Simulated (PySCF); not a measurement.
C4H5ClOSi

The calculation's input:

```
{"job": {"kind": "uv", "xc": "wB97X-D", "basis": "def2-SVPD", "nstates": 8, "ntriplets": 3}, "charge": 0, "multiplicity": 1}
O      2.633352     1.068673     0.352737
C      2.036245     0.027787     0.258148
C      0.600580    -0.110692     0.029708
C     -0.101891    -1.222260    -0.266009
Si    -1.771681    -0.328859    -0.388160
C     -0.419634     0.997918     0.047739
Cl    -0.573413     1.725866     1.676033
H      2.563125    -0.947442     0.325596
H      0.299228    -2.215558    -0.388526
H     -2.349236    -0.219755    -1.723227
H     -2.723256    -0.595259     0.679021
H     -0.192222     1.818895    -0.629085
```

Launched as:

```sh
OMP_NUM_THREADS=1 python probes_run.py task.json out
```

Geometry: GFN2-xTB.

Theory: wB97X-D/def2-SVPD, SCF density, gas phase in PySCF 2.14.0.

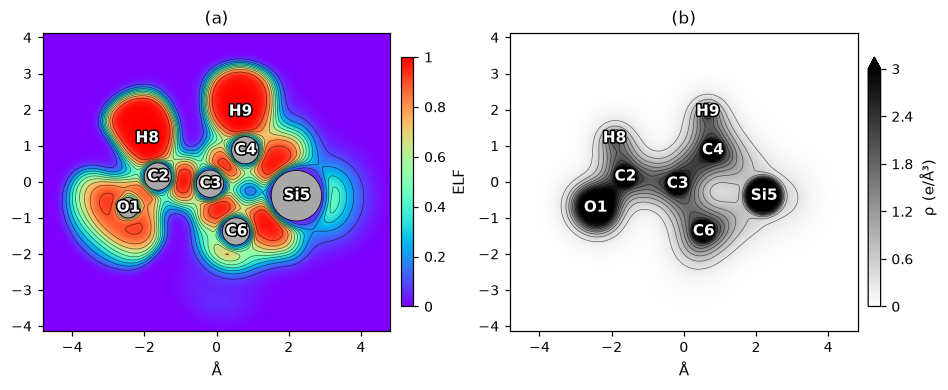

Figure 1. (a) ELF; (b) total electron density on the plane of atoms C3, C4 and Si5. Grey discs cover the atomic cores in the ELF map.

Describe what can be read from this map.

Answer. Atoms in the plane: O, C, Si and H.
C–O (1.20 Å): the density is about 3.4 e/Å³ at the midpoint; the ELF peaks at about 0.85 between the atoms: a short, multiple covalent bond.
C–C (1.35 Å): the density is about 2.3 e/Å³ at the midpoint; the ELF peaks at about 0.95 between the atoms: localised, covalent bonding.
C–Si (1.90 Å): ρ is about 0.89 e/Å³ halfway; the ELF peaks at about 0.95 between the atoms: a shared electron pair.
C–H (1.08 Å): the density is about 2 e/Å³ at the midpoint; the ELF climbs to about 1 towards the hydrogen, as it does in any bond to H: an ordinary covalent bond to hydrogen.
C–C (1.46 Å): ρ is about 1.9 e/Å³ halfway; the ELF peaks at about 0.95 between the atoms: localised, covalent bonding.
The ELF also peaks beside O1, away from the bonds: lone-pair regions.

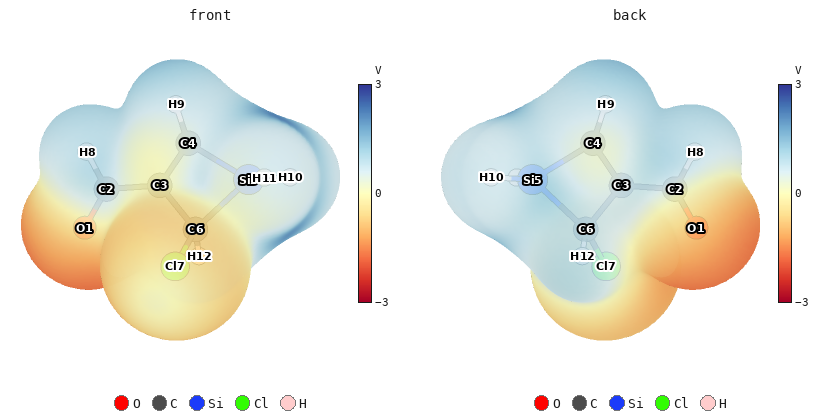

Figure 2. The electrostatic potential painted on the density surface at 0.002 e/bohr³, seen from the front and from behind; the colour scale runs from red (negative) to blue (positive).

Where is the surface potential most negative and most positive?

Answer. The most negative region (about −1.6 V) lies over O1, the most positive (about +2.1 V) over Si5. O1 is a likely acceptor of a hydrogen bond.

The TDDFT wB97X-D/def2-SVPD run behind this (12 atoms in its input) took 37 s on one thread of Arm Neoverse V2, with a peak memory of 0.83 GiB. The host was shared with other jobs, which can slow a run.
